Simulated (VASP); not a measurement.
# Electron bands of GaS monolayer

GaS monolayer, a = 3.603 Å in the plane. These bands were calculated in VASP with the PBE functional and spin–orbit coupling (a plane-wave cutoff of 350 eV and 12 × 12 × 1 k-points). Dots are the computed points. Zero is the top of the valence band.

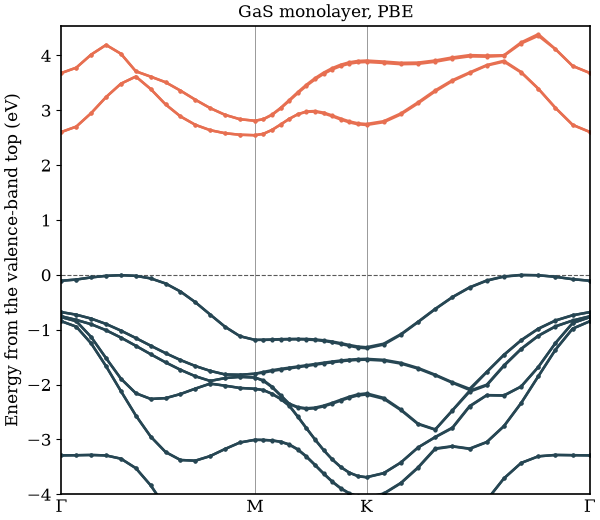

On the lines shown, the highest filled state is between Γ and K (about 31 % of the way from Γ), the lowest empty one at M. The gap between them is 2.55 eV and indirect; the smallest vertical gap is 2.71 eV, at Γ. Another maximum, between Γ and M (about 31 % of the way from Γ), lies only 5 meV lower. Gaps from PBE tend to fall short of measured ones, often by a third or more.

| point | highest filled (eV) | lowest empty (eV) | difference (eV) |
| --- | --- | --- | --- |
| Γ | −0.11 | 2.61 | 2.71 |
| M | −1.18 | 2.55 | 3.73 |
| K | −1.32 | 2.73 | 4.05 |

Measured cost: 2.2 min on 4 MPI ranks of AMD EPYC 7R43 (Zen 3), shared host (VASP, SCF and bands, PBE+D3(BJ), spin-orbit, GaS, 4 atoms, k-mesh 12×12×1, cutoff 350 eV).
